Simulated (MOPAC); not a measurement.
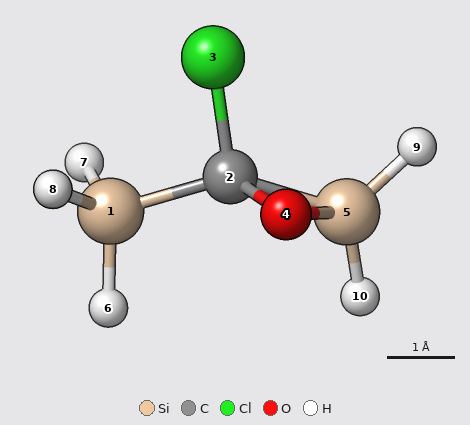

The input geometry (ball-and-stick view, seen at a tilt; atoms are numbered from 1 in the order of the input). Bond lengths as drawn: C–Cl 1.85 Å, C–O 1.47 Å, C–Si 1.88 to 1.90 Å, H–Si 1.45 to 1.48 Å and O–Si 1.75 Å.

## Run report: CH$_{5}$ClOSi$_{2}$, property calculation (part 1 of 2)

- system: CH$_{5}$ClOSi$_{2}$
- method: PM6-D3, closed shell, dispersion D3, COSMO solvent acetonitrile (MOPAC 23.2.5)

The geometry was optimised with PM6-D3.

## Input file (job.mop)
```
PM6-D3 ENPART PRTINT DENSITY CHARGE=0 1SCF EPS=35.7 AUX(PRECISION=6) T=10M THREADS=1

[SiH3]C1(Cl)O[SiH2]1
Si     0.000000 1     0.000000 1     0.000000 1
C      1.901787 1     0.000000 1     0.000000 1
Cl     2.209426 1     1.827752 1     0.000000 1
O      2.716889 1    -0.601278 1     1.060173 1
Si     3.347799 1    -1.100210 1    -0.488863 1
H     -0.475443 1    -1.401175 1     0.051231 1
H     -0.375247 1     0.594440 1    -1.303988 1
H     -0.544796 1     0.773790 1     1.137395 1
H      4.608377 1    -0.516463 1    -0.897606 1
H      3.082737 1    -2.471116 1    -0.874925 1
```

Machine: 1 thread of Arm Neoverse N1, 60 GiB of memory available, shared host.

Launched with:
```bash
mopac job.mop
```

## What the program printed
```
MOPAC v23.2.5
PM6-D3 CALCULATION RESULTS

 *  PM6-D3     - CORRECT DISPERSION USING D3 METHOD
 *
 *
 *
 *                 CHARGE ON SYSTEM = 0
 *
 *
 *
 *  EPS=35.7   - USE COSMO IMPLICIT SOLVATION MODEL
 *  1SCF       - DO 1 SCF AND THEN STOP
 *  THREADS=1  - MULTI-THREADING NOT USED
 *  PRTINT     - INTERATOMIC DISTANCES TO BE PRINTED
 *  AUX        - OUTPUT AUXILIARY INFORMATION
 *  ENPART     - ENERGY TO BE PARTITIONED INTO COMPONENTS
 *  DENSITY    - FINAL DENSITY MATRIX TO BE PRINTED
PM6-D3 ENPART PRTINT DENSITY CHARGE=0 1SCF EPS=35.7 AUX(PRECISION=6) T=10M THREADS=1

 [SiH3]C1(Cl)O[SiH2]1
   ATOM   CHEMICAL          X               Y               Z
  NUMBER   SYMBOL      (ANGSTROMS)     (ANGSTROMS)     (ANGSTROMS)

     1      Si          0.00000000  *   0.00000000  *   0.00000000  *
     2       C          1.90178700  *   0.00000000  *   0.00000000  *
     3      Cl          2.20942600  *   1.82775200  *   0.00000000  *
     4       O          2.71688900  *  -0.60127800  *   1.06017300  *
     5      Si          3.34779900  *  -1.10021000  *  -0.48886300  *
     6       H         -0.47544300  *  -1.40117500  *   0.05123100  *
     7       H         -0.37524700  *   0.59444000  *  -1.30398800  *
     8       H         -0.54479600  *   0.77379000  *   1.13739500  *
     9       H          4.60837700  *  -0.51646300  *  -0.89760600  *
    10       H          3.08273700  *  -2.47111600  *  -0.87492500  *

          CARTESIAN COORDINATES

    NO.       ATOM           X           Y           Z

     1        Si          0.0000      0.0000      0.0000
     2         C          1.9018      0.0000      0.0000
     3        Cl          2.2094      1.8278      0.0000
     4         O          2.7169     -0.6013      1.0602
     5        Si          3.3478     -1.1002     -0.4889
     6         H         -0.4754     -1.4012      0.0512
     7         H         -0.3752      0.5944     -1.3040
     8         H         -0.5448      0.7738      1.1374
     9         H          4.6084     -0.5165     -0.8976
    10         H          3.0827     -2.4711     -0.8749

           Empirical Formula: C H5 O Si2 Cl  =    10 atoms

      MOLECULAR POINT GROUP   :   C1

      RHF CALCULATION, NO. OF DOUBLY OCCUPIED LEVELS = 15

            INTERATOMIC DISTANCES

                 Si  1       C  2      Cl  3       O  4      Si  5       H  6
 ------------------------------------------------------------------------------
    Si    1   0.000000
     C    2   1.901787   0.000000
    Cl    3   2.867445   1.853461   0.000000
     O    4   2.977749   1.466251   2.698457   0.000000
    Si    5   3.557697   1.881595   3.179283   1.745421   0.000000
     H    6   1.480528   2.759916   4.199657   3.442206   3.872914   0.000000
     H    7   1.481403   2.690470   3.146741   4.071892   4.171012   2.414361
     H    8   1.479602   2.806811   3.160734   3.540532   4.616155   2.432084
     H    9   4.723301   2.897941   3.472176   2.723567   1.448064   5.246735
     H   10   4.046625   2.875161   4.473079   2.715648   1.448684   3.829254

                  H  7       H  8       H  9       H 10
 ------------------------------------------------------
     H    7   0.000000
     H    8   2.453826   0.000000
     H    9   5.122086   5.688688   0.000000
     H   10   4.641054   5.266673   2.479669   0.000000

 -------------------------------------------------------------------------------
 PM6-D3 ENPART PRTINT DENSITY CHARGE=0 1SCF EPS=35.7 AUX(PRECISION=6) T=10M THREADS=1

 [SiH3]C1(Cl)O[SiH2]1

     1SCF WAS SPECIFIED, SO BFGS WAS NOT USED
     SCF FIELD WAS ACHIEVED

                              PM6-D3 CALCULATION

          FINAL HEAT OF FORMATION =        -36.01510 KCAL/MOL =    -150.68717 KJ/MOL
          VAN DER WAALS AREA      =        153.12 SQUARE ANGSTROMS

          DIELECTRIC ENERGY       =         -0.44085 EV
          COSMO AREA              =        153.12 SQUARE ANGSTROMS
          COSMO VOLUME            =        154.83 CUBIC ANGSTROMS

          IONIZATION POTENTIAL    =          9.388385 EV
          HOMO LUMO ENERGIES (EV) =         -9.388 -0.434
          NO. OF FILLED LEVELS    =         15
          MOLECULAR WEIGHT        =        124.6739         POINT GROUP:  C1

          MOLECULAR DIMENSIONS (Angstroms)

            Atom       Atom       Distance
            H     9    H     8     5.68869
            H    10   Cl     3     3.96052
            O     4    H     7     3.39700

          SCF CALCULATIONS        =          2

          WALL-CLOCK TIME         =      0.027 SECONDS
          COMPUTATION TIME        =      0.029 SECONDS

   ATOM   CHEMICAL          X               Y               Z
  NUMBER   SYMBOL      (ANGSTROMS)     (ANGSTROMS)     (ANGSTROMS)

     1      Si          0.00000000  *   0.00000000  *   0.00000000  *
     2       C          1.90178700  *   0.00000000  *   0.00000000  *
     3      Cl          2.20942600  *   1.82775200  *   0.00000000  *
     4       O          2.71688900  *  -0.60127800  *   1.06017300  *
     5      Si          3.34779900  *  -1.10021000  *  -0.48886300  *
     6       H         -0.47544300  *  -1.40117500  *   0.05123100  *
     7       H         -0.37524700  *   0.59444000  *  -1.30398800  *
     8       H         -0.54479600  *   0.77379000  *   1.13739500  *
     9       H          4.60837700  *  -0.51646300  *  -0.89760600  *
    10       H          3.08273700  *  -2.47111600  *  -0.87492500  *

                             CARTESIAN COORDINATES

   1   Si        0.000000000     0.000000000     0.000000000
   2    C        1.901787000     0.000000000     0.000000000
   3   Cl        2.209426000     1.827752000     0.000000000
   4    O        2.716889000    -0.601278000     1.060173000
   5   Si        3.347799000    -1.100210000    -0.488863000
   6    H       -0.475443000    -1.401175000     0.051231000
   7    H       -0.375247000     0.594440000    -1.303988000
   8    H       -0.544796000     0.773790000     1.137395000
   9    H        4.608377000    -0.516463000    -0.897606000
  10    H        3.082737000    -2.471116000    -0.874925000

            INTERATOMIC DISTANCES

                 Si  1       C  2      Cl  3       O  4      Si  5       H  6
 ------------------------------------------------------------------------------
    Si    1   0.000000
     C    2   1.901787   0.000000
    Cl    3   2.867445   1.853461   0.000000
     O    4   2.977749   1.466251   2.698457   0.000000
    Si    5   3.557697   1.881595   3.179283   1.745421   0.000000
     H    6   1.480528   2.759916   4.199657   3.442206   3.872914   0.000000
     H    7   1.481403   2.690470   3.146741   4.071892   4.171012   2.414361
     H    8   1.479602   2.806811   3.160734   3.540532   4.616155   2.432084
     H    9   4.723301   2.897941   3.472176   2.723567   1.448064   5.246735
     H   10   4.046625   2.875161   4.473079   2.715648   1.448684   3.829254

                  H  7       H  8       H  9       H 10
 ------------------------------------------------------
     H    7   0.000000
     H    8   2.453826   0.000000
     H    9   5.122086   5.688688   0.000000
     H   10   4.641054   5.266673   2.479669   0.000000

           Empirical Formula: C H5 O Si2 Cl  =    10 atoms

      MOLECULAR POINT GROUP   :   C1

                  EIGENVALUES
 -30.15425 -26.60788 -22.13079 -18.64957 -17.52788 -15.52313 -14.23644 -13.49452
 -12.26849 -11.84157 -11.71230 -11.30112 -11.03902 -10.75160  -9.38839  -0.43391
  -0.30572   0.09862   0.16667   0.42701   0.97845   1.04308   1.19382   1.49496
   1.87281   2.03589   2.45147   2.94968   3.12373   3.39253   4.17671   4.48325
   4.59178   4.63477   4.81907  90.47150  90.47845  90.60450  90.98757  90.99790

              NET ATOMIC CHARGES AND DIPOLE CONTRIBUTIONS

  ATOM NO.   TYPE          CHARGE      No. of ELECS.   s-Pop       p-Pop       d-Pop
    1         Si           0.256070        3.7439     1.21748     1.95937     0.56708
    2          C          -0.117364        4.1174     1.22867     2.88870
    3         Cl          -0.281591        7.2816     1.99194     5.28386     0.00580
    4          O          -0.570109        6.5701     1.81075     4.75936
    5         Si           0.653173        3.3468     1.13824     1.44032     0.76827
    6          H           0.010136        0.9899     0.98986
    7          H           0.005302        0.9947     0.99470
    8          H          -0.009704        1.0097     1.00970
    9          H           0.022713        0.9773     0.97729
   10          H           0.031375        0.9686     0.96863
 DIPOLE           X         Y         Z       TOTAL
 POINT-CHG.    -0.037    -4.795    -4.750     6.750
 HYBRID         1.163     0.724     1.325     1.906
 SUM            1.126    -4.071    -3.425     5.438

                     DENSITY MATRIX IS

               S Si  1   PX Si  1   PY Si  1   PZ Si  1   X2 Si  1   XZ Si  1
```
